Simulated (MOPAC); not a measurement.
# CH$_{6}$NPSi (charge +1): geometry relaxation (part 1 of 2)

System: CH$_{6}$NPSi, charge +1, multiplicity 2.
Method: PM6-D3, unrestricted, dispersion D3 (MOPAC 23.2.5).

The geometry was optimised with PM6-D3.

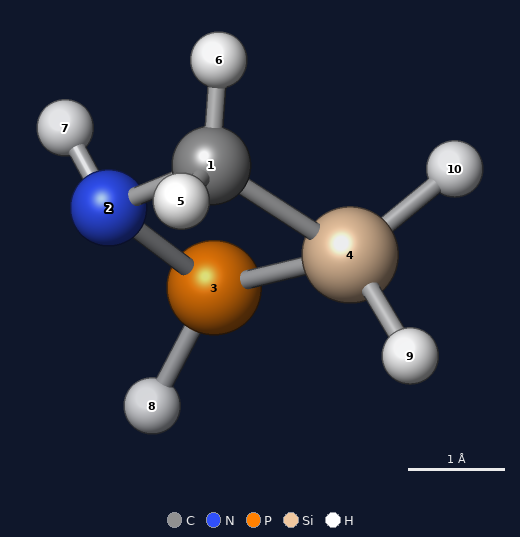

*The structure as given in the input (ball-and-stick view, seen at a tilt; atoms are numbered from 1 in the order of the input).*

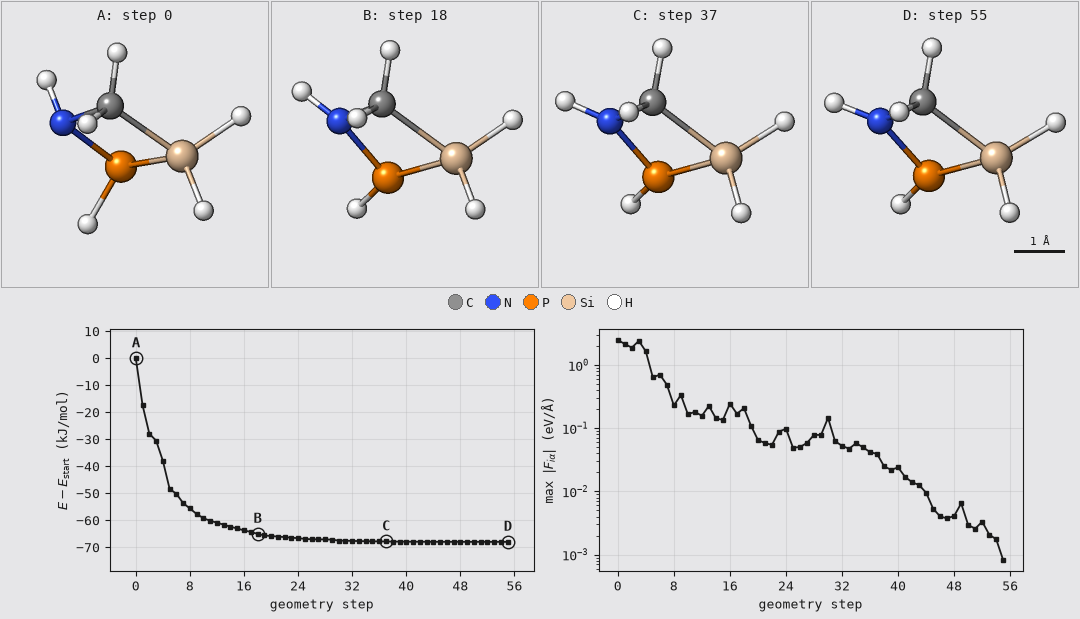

*Frames of the relaxation (ball-and-stick view, seen at a tilt) above the curves, on which the letters mark them (steps are counted from 0).*

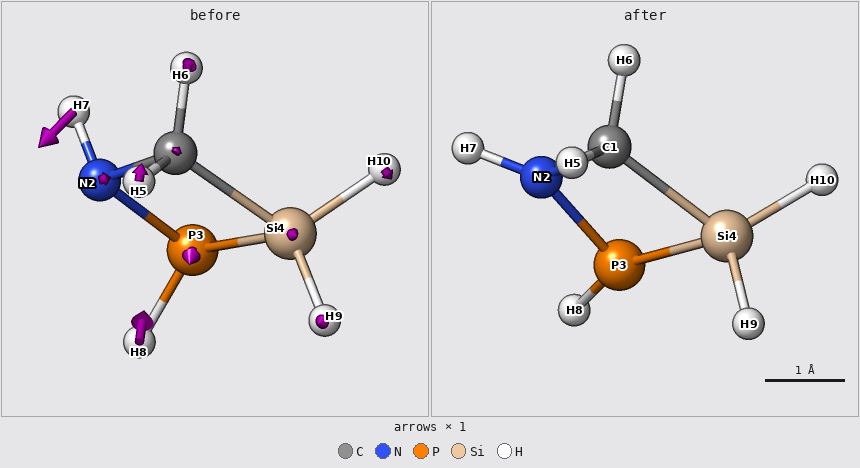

*Before (left) and after (right) the relaxation, at one scale (ball-and-stick view, seen at a tilt). The pink arrows give the displacements, at true length.*

Over 55 geometry steps the energy falls by 67.9 kJ/mol. Largest force component: 2.5 eV/Å at the start, 0.00082 eV/Å at the end. H7 moves most after the best rigid fit: 0.70 Å. Largest moves by element: H 0.70 Å, P 0.29 Å, N 0.16 Å, Si 0.14 Å, C 0.10 Å. Among the contacts that change: N2–P3 1.855 → 1.720 Å, C1–Si4 1.909 → 1.952 Å, C1–N2 1.525 → 1.489 Å, P3–Si4 2.027 → 2.049 Å. Among the angles that change: Si4–P3–H8 130.1° → 159.1°, P3–N2–H7 110.5° → 133.8°, C1–N2–H7 109.5° → 124.2°. (Atoms are counted from 1 in the order of the input.)

The input that produced these results follows, with the program's output.

**The input (ch6npsi.mop)**
```
DOUBLET UHF CYCLES=300 CHARGE=1 GNORM=0.05 DISP PM6-D3 AUX(PRECISION=6) THREADS=1
CH6NPSi optimise

C     -0.327468 1     0.895736 1    -0.398396 1
N      0.108598 1     0.876606 1     1.063094 1
P      0.703028 1    -0.878199 1     1.150965 1
Si     0.376896 1    -0.819865 1    -0.849233 1
H      0.173077 1     1.771904 1    -0.877127 1
H     -1.408687 1     1.080947 1    -0.545903 1
H     -0.718234 1     1.011415 1     1.673348 1
H      1.943106 1    -0.876180 1     1.891506 1
H      1.445599 1    -0.818144 1    -1.868062 1
H     -0.658356 1    -1.768440 1    -1.319164 1
```

Run as:
```bash
mopac ch6npsi.mop
```

**Output**
```
MOPAC v23.2.5
PM6-D3 CALCULATION RESULTS

 *  PM6-D3     - CORRECT DISPERSION USING D3 METHOD
 *  DOUBLET    - SPIN STATE DEFINED AS A DOUBLET
 *  UHF        - UNRESTRICTED HARTREE-FOCK CALCULATION
 *
 *
 *
 *                 CHARGE ON SYSTEM = +1
 *
 *
 *
 *  THREADS=1  - MULTI-THREADING NOT USED
 *  CYCLES=    - DO A MAXIMUM OF 300 STEPS
 *  GNORM      - EXIT WHEN GRADIENT NORM DROPS BELOW 0.050
 *  AUX        - OUTPUT AUXILIARY INFORMATION
 *  DISP       - PRINT DISPERSION AND HYDROGEN BOND ENERGIES
DOUBLET UHF CYCLES=300 CHARGE=1 GNORM=0.05 DISP PM6-D3 AUX(PRECISION=6) THREADS=1
 CH6NPSi optimise

   ATOM   CHEMICAL          X               Y               Z
  NUMBER   SYMBOL      (ANGSTROMS)     (ANGSTROMS)     (ANGSTROMS)

     1       C         -0.32746800  *   0.89573600  *  -0.39839600  *
     2       N          0.10859800  *   0.87660600  *   1.06309400  *
     3       P          0.70302800  *  -0.87819900  *   1.15096500  *
     4      Si          0.37689600  *  -0.81986500  *  -0.84923300  *
     5       H          0.17307700  *   1.77190400  *  -0.87712700  *
     6       H         -1.40868700  *   1.08094700  *  -0.54590300  *
     7       H         -0.71823400  *   1.01141500  *   1.67334800  *
     8       H          1.94310600  *  -0.87618000  *   1.89150600  *
     9       H          1.44559900  *  -0.81814400  *  -1.86806200  *
    10       H         -0.65835600  *  -1.76844000  *  -1.31916400  *

          CARTESIAN COORDINATES

    NO.       ATOM           X           Y           Z

     1         C         -0.3275      0.8957     -0.3984
     2         N          0.1086      0.8766      1.0631
     3         P          0.7030     -0.8782      1.1510
     4        Si          0.3769     -0.8199     -0.8492
     5         H          0.1731      1.7719     -0.8771
     6         H         -1.4087      1.0809     -0.5459
     7         H         -0.7182      1.0114      1.6733
     8         H          1.9431     -0.8762      1.8915
     9         H          1.4456     -0.8181     -1.8681
    10         H         -0.6584     -1.7684     -1.3192

           Empirical Formula: C H6 N P Si  =    10 atoms

      MOLECULAR POINT GROUP   :   C1

 DOUBLET STATE CALCULATION

          UHF CALCULATION, NO. OF ALPHA ELECTRONS =   12
                           NO. OF BETA  ELECTRONS =   11

          Geometry optimization using EF

          DIAGONAL MATRIX USED AS START HESSIAN

 CYCLE:     1 TIME:   0.016 TIME LEFT:  2.00D  GRAD.:   106.602 HEAT:  83.83687
 CYCLE:     2 TIME:   0.012 TIME LEFT:  2.00D  GRAD.:    78.263 HEAT:  79.68545
 CYCLE:     3 TIME:   0.008 TIME LEFT:  2.00D  GRAD.:    80.081 HEAT:  77.16724
 CYCLE:     4 TIME:   0.008 TIME LEFT:  2.00D  GRAD.:    90.016 HEAT:  76.56121
 CYCLE:     5 TIME:   0.008 TIME LEFT:  2.00D  GRAD.:    74.660 HEAT:  74.77525
 CYCLE:     6 TIME:   0.004 TIME LEFT:  2.00D  GRAD.:    25.255 HEAT:  72.28538
 CYCLE:     7 TIME:   0.008 TIME LEFT:  2.00D  GRAD.:    40.070 HEAT:  71.85281
 CYCLE:     8 TIME:   0.008 TIME LEFT:  2.00D  GRAD.:    21.153 HEAT:  71.02908
 CYCLE:     9 TIME:   0.008 TIME LEFT:  2.00D  GRAD.:    14.287 HEAT:  70.55466
 CYCLE:    10 TIME:   0.004 TIME LEFT:  2.00D  GRAD.:    16.647 HEAT:  70.06077
 CYCLE:    11 TIME:   0.008 TIME LEFT:  2.00D  GRAD.:     9.043 HEAT:  69.69858
 CYCLE:    12 TIME:   0.004 TIME LEFT:  2.00D  GRAD.:     8.865 HEAT:  69.46186
 CYCLE:    13 TIME:   0.008 TIME LEFT:  2.00D  GRAD.:     9.002 HEAT:  69.29891
 CYCLE:    14 TIME:   0.008 TIME LEFT:  2.00D  GRAD.:     9.884 HEAT:  69.11671
 CYCLE:    15 TIME:   0.004 TIME LEFT:  2.00D  GRAD.:     8.245 HEAT:  68.93690
 CYCLE:    16 TIME:   0.008 TIME LEFT:  2.00D  GRAD.:     7.259 HEAT:  68.78255
 CYCLE:    17 TIME:   0.004 TIME LEFT:  2.00D  GRAD.:    10.444 HEAT:  68.61196
 CYCLE:    18 TIME:   0.008 TIME LEFT:  2.00D  GRAD.:     9.899 HEAT:  68.47951
 CYCLE:    19 TIME:   0.008 TIME LEFT:  2.00D  GRAD.:     9.649 HEAT:  68.30693
 CYCLE:    20 TIME:   0.004 TIME LEFT:  2.00D  GRAD.:     5.862 HEAT:  68.16261
 CYCLE:    21 TIME:   0.004 TIME LEFT:  2.00D  GRAD.:     3.762 HEAT:  68.11735
 CYCLE:    22 TIME:   0.008 TIME LEFT:  2.00D  GRAD.:     3.088 HEAT:  68.06554
 CYCLE:    23 TIME:   0.008 TIME LEFT:  2.00D  GRAD.:     2.920 HEAT:  68.02121
 CYCLE:    24 TIME:   0.008 TIME LEFT:  2.00D  GRAD.:     3.326 HEAT:  67.96778
 CYCLE:    25 TIME:   0.004 TIME LEFT:  2.00D  GRAD.:     4.394 HEAT:  67.92598
 CYCLE:    26 TIME:   0.008 TIME LEFT:  2.00D  GRAD.:     3.027 HEAT:  67.86167
 CYCLE:    27 TIME:   0.004 TIME LEFT:  2.00D  GRAD.:     2.667 HEAT:  67.82842
 CYCLE:    28 TIME:   0.008 TIME LEFT:  2.00D  GRAD.:     2.311 HEAT:  67.81859
 CYCLE:    29 TIME:   0.004 TIME LEFT:  2.00D  GRAD.:     3.288 HEAT:  67.81465
 CYCLE:    30 TIME:   0.008 TIME LEFT:  2.00D  GRAD.:     3.423 HEAT:  67.79836
 CYCLE:    31 TIME:   0.008 TIME LEFT:  2.00D  GRAD.:     7.337 HEAT:  67.70676
 CYCLE:    32 TIME:   0.004 TIME LEFT:  2.00D  GRAD.:     3.099 HEAT:  67.69837
 CYCLE:    33 TIME:   0.008 TIME LEFT:  2.00D  GRAD.:     1.983 HEAT:  67.68411
 CYCLE:    34 TIME:   0.004 TIME LEFT:  2.00D  GRAD.:     2.398 HEAT:  67.66778
 CYCLE:    35 TIME:   0.008 TIME LEFT:  2.00D  GRAD.:     3.172 HEAT:  67.65303
 CYCLE:    36 TIME:   0.008 TIME LEFT:  2.00D  GRAD.:     2.025 HEAT:  67.64810
 CYCLE:    37 TIME:   0.004 TIME LEFT:  2.00D  GRAD.:     2.309 HEAT:  67.63872
 CYCLE:    38 TIME:   0.008 TIME LEFT:  2.00D  GRAD.:     1.921 HEAT:  67.63233
 CYCLE:    39 TIME:   0.004 TIME LEFT:  2.00D  GRAD.:     1.376 HEAT:  67.62252
 CYCLE:    40 TIME:   0.008 TIME LEFT:  2.00D  GRAD.:     1.121 HEAT:  67.62038
 CYCLE:    41 TIME:   0.004 TIME LEFT:  2.00D  GRAD.:     1.400 HEAT:  67.61365
 CYCLE:    42 TIME:   0.008 TIME LEFT:  2.00D  GRAD.:     0.905 HEAT:  67.61211
 CYCLE:    43 TIME:   0.008 TIME LEFT:  2.00D  GRAD.:     0.755 HEAT:  67.60910
 CYCLE:    44 TIME:   0.004 TIME LEFT:  2.00D  GRAD.:     0.651 HEAT:  67.60692
 CYCLE:    45 TIME:   0.008 TIME LEFT:  2.00D  GRAD.:     0.532 HEAT:  67.60327
 CYCLE:    46 TIME:   0.008 TIME LEFT:  2.00D  GRAD.:     0.294 HEAT:  67.60313
 CYCLE:    47 TIME:   0.004 TIME LEFT:  2.00D  GRAD.:     0.236 HEAT:  67.60286
 CYCLE:    48 TIME:   0.004 TIME LEFT:  2.00D  GRAD.:     0.184 HEAT:  67.60234
 CYCLE:    49 TIME:   0.008 TIME LEFT:  2.00D  GRAD.:     0.195 HEAT:  67.60202
 CYCLE:    50 TIME:   0.004 TIME LEFT:  2.00D  GRAD.:     0.302 HEAT:  67.60081
 CYCLE:    51 TIME:   0.008 TIME LEFT:  2.00D  GRAD.:     0.154 HEAT:  67.60101
 CYCLE:    52 TIME:   0.004 TIME LEFT:  2.00D  GRAD.:     0.134 HEAT:  67.60072
 CYCLE:    53 TIME:   0.008 TIME LEFT:  2.00D  GRAD.:     0.173 HEAT:  67.59940
 CYCLE:    54 TIME:   0.008 TIME LEFT:  2.00D  GRAD.:     0.114 HEAT:  67.59957
 CYCLE:    55 TIME:   0.004 TIME LEFT:  2.00D  GRAD.:     0.066 HEAT:  67.59942
 CYCLE:    56 TIME:   0.004 TIME LEFT:  2.00D  GRAD.:     0.050 HEAT:  67.59931

     GRADIENT =  0.04977 IS LESS THAN CUTOFF =  0.05000

 -------------------------------------------------------------------------------
 DOUBLET UHF CYCLES=300 CHARGE=1 GNORM=0.05 DISP PM6-D3 AUX(PRECISION=6) THREADS=1
 CH6NPSi optimise

     GEOMETRY OPTIMISED USING EIGENVECTOR FOLLOWING (EF).
     SCF FIELD WAS ACHIEVED

                              PM6-D3 CALCULATION

          FINAL HEAT OF FORMATION =         67.59931 KCAL/MOL =     282.83550 KJ/MOL

          TOTAL ENERGY            =     -13757.00085 KCAL/MOL = ELECTRONIC ENERGY + CORE-CORE REPULSION
          ENERGY OF ATOMS         =      13826.52816 KCAL/MOL
                              SUM =         69.52731 KCAL/MOL
          DISPERSION ENERGY       =         -1.42835 KCAL/MOL
          MM CORRECTION FOR >N-   =         -0.49965 KCAL/MOL
                              SUM =         67.59931 KCAL/MOL = FINAL HEAT OF FORMATION

          TOTAL ENERGY            =       -596.56002 EV
          ELECTRONIC ENERGY       =      -1975.06079 EV
          CORE-CORE REPULSION     =       1378.50077 EV
          COSMO AREA              =        121.16 SQUARE ANGSTROMS
          COSMO VOLUME            =        112.09 CUBIC ANGSTROMS

          GRADIENT NORM           =          0.04977          =       0.01574 PER ATOM
          IONIZATION POTENTIAL    =         13.564945 EV
          ALPHA SOMO LUMO (EV)    =        -13.565 -5.194
          BETA  SOMO LUMO (EV)    =        -14.635 -6.082
          NO. OF ALPHA ELECTRONS  =         12
          NO. OF BETA  ELECTRONS  =         11
          MOLECULAR WEIGHT        =         91.1244         POINT GROUP:  Cs

          MOLECULAR DIMENSIONS (Angstroms)

            Atom       Atom       Distance
            H     8    H     6     4.57395
            H     7    H     9     4.55433
            H     5    H    10     3.01943

          SCF CALCULATIONS        =         58

          WALL-CLOCK TIME         =      0.379 SECONDS
          COMPUTATION TIME        =      0.381 SECONDS

   ATOM   CHEMICAL          X               Y               Z
  NUMBER   SYMBOL      (ANGSTROMS)     (ANGSTROMS)     (ANGSTROMS)

     1       C         -0.38198285  *   0.87292400  *  -0.36772937  *
     2       N          0.03282508  *   0.75575842  *   1.05803683  *
     3       P          0.82246694  *  -0.77193876  *   1.07892955  *
     4      Si          0.36890003  *  -0.84307615  *  -0.91823472  *
     5       H          0.03062449  *   1.79172518  *  -0.85785874  *
     6       H         -1.48789627  *   1.00807709  *  -0.48181599  *
     7       H         -0.16204745  *   1.45962096  *   1.77147952  *
     8       H          1.35530921  *  -1.18195718  *   2.35384144  *
     9       H          1.51329803  *  -0.75475781  *  -1.84109650  *
    10       H         -0.62203014  *  -1.85848808  *  -1.31338671  *

                             CARTESIAN COORDINATES

   1    C       -0.381982850     0.872924002    -0.367729367
   2    N        0.032825084     0.755758422     1.058036827
   3    P        0.822466942    -0.771938760     1.078929546
   4   Si        0.368900031    -0.843076149    -0.918234717
   5    H        0.030624485     1.791725183    -0.857858741
   6    H       -1.487896270     1.008077094    -0.481815991
   7    H       -0.162047447     1.459620959     1.771479516
   8    H        1.355309211    -1.181957184     2.353841436
   9    H        1.513298028    -0.754757810    -1.841096499
  10    H       -0.622030138    -1.858488080    -1.313386714

           Empirical Formula: C H6 N P Si  =    10 atoms

      MOLECULAR POINT GROUP   :   Cs

          ALPHA EIGENVALUES
 -37.74905 -28.80182 -27.15713 -22.92008 -22.09886 -20.58868 -20.05556 -17.43815
 -16.61600 -16.14207 -15.71817 -13.56494  -5.19447  -4.16065  -3.84439  -3.24041
  -3.09448  -2.91016  -2.60809  -1.45605  -1.31810  -0.17034   0.02456   0.35832
   0.75991   1.03401   1.54090 117.87184 117.87990 118.11236 118.49985 118.53550

           BETA EIGENVALUES
 -36.77869 -28.44129 -26.88588 -22.76659 -21.93647 -19.75001 -19.68789 -17.29130
 -16.05492 -15.68590 -14.63496  -6.08248  -4.79680  -4.03841  -3.81153  -3.18143
  -2.90155  -2.82308  -2.51719  -1.40558  -0.97318  -0.10826   0.07222   0.37965
   0.79732   1.32144   1.55634 118.12895 118.25961 118.52638 118.58955 118.78344

              NET ATOMIC CHARGES AND DIPOLE CONTRIBUTIONS

  ATOM NO.   TYPE          CHARGE      No. of ELECS.   s-Pop       p-Pop       d-Pop
    1          C          -0.512426        4.5124     1.12228     3.39014
    2          N          -0.259285        5.2593     1.48047     3.77881
    3          P           0.368537        4.6315     1.34867     3.25235     0.03044
    4         Si           0.523550        3.4765     1.16715     1.72510     0.58420
    5          H           0.215164        0.7848     0.78484
    6          H           0.214887        0.7851     0.78511
    7          H           0.305652        0.6943     0.69435
    8          H           0.123500        0.8765     0.87650
    9          H           0.010155        0.9898     0.98985
   10          H           0.010268        0.9897     0.98973
 DIPOLE           X         Y         Z       TOTAL
 POINT-CHG.     0.683    -0.998     0.716     1.405
 HYBRID        -0.511     1.481     1.018     1.869
 SUM            0.172     0.483     1.734     1.808

          ATOMIC ORBITAL ELECTRON POPULATIONS

     Atom    s        px        py        pz      x^2-y^2     xz        z^2       yz        xy
    1  C   1.12228   1.21754   1.31006   0.86255
    2  N   1.48047   1.38982   1.22723   1.16177
    3  P   1.34867   1.26358   0.88082   1.10795   0.00464   0.00500   0.00757   0.00711   0.00611
    4 Si   1.16715   0.66829   0.50874   0.54807   0.08070   0.19566   0.12512   0.05565   0.12707
    5  H   0.78484
    6  H   0.78511
    7  H   0.69435
    8  H   0.87650
    9  H   0.98985
   10  H   0.98973

                    (SZ)    =    0.500000
                    (S**2)  =    0.755747

          ATOMIC ORBITAL SPIN POPULATIONS

    Atom   Total    s     px     py     pz   x^2-y^2  xz     z^2    yz     xy
         Atomic
    1  C -0.0490 -0.003 -0.001 -0.004 -0.040
    2  N  0.6278  0.037  0.404  0.131  0.057
    3  P  0.3857  0.010  0.292  0.058  0.025  0.000  0.000 -0.000 -0.000  0.000
    4 Si  0.0311 -0.003 -0.003  0.001 -0.005 -0.001  0.030  0.005  0.006  0.001
    5  H  0.0107  0.011
    6  H  0.0106  0.011
    7  H -0.0272 -0.027
    8  H -0.0113 -0.011
    9  H  0.0109  0.011
   10  H  0.0108  0.011

 *                    *
 * JOB ENDED NORMALLY *
 *                    *

 TOTAL JOB TIME:             0.38 SECONDS

 == MOPAC DONE ==
```

**Trajectory as extended XYZ (Å, eV, eV/Å), 22 of the 56 frames kept, from step=0 to step=55**
```
10
Properties=species:S:1:pos:R:3:forces:R:3 step=0 energy=3.63551
C    -0.3275    0.8957   -0.3984    0.7221   0.0335   1.4721
N     0.1086    0.8766    1.0631   -1.1620  -2.1920  -0.7084
P     0.7030   -0.8782    1.1510    0.5457   1.7248   0.6744
Si    0.3769   -0.8199   -0.8492   -0.3401  -0.4957  -2.4998
H     0.1731    1.7719   -0.8771    0.0744   0.1319  -0.2834
H    -1.4087    1.0809   -0.5459   -0.1947   0.1267  -0.1134
H    -0.7182    1.0114    1.6733    0.2702   0.8770   0.4848
H     1.9431   -0.8762    1.8915    0.0021  -0.2165   0.4120
H     1.4456   -0.8181   -1.8681    0.2037   0.0492   0.2399
H    -0.6584   -1.7684   -1.3192   -0.1214  -0.0388   0.3219
```
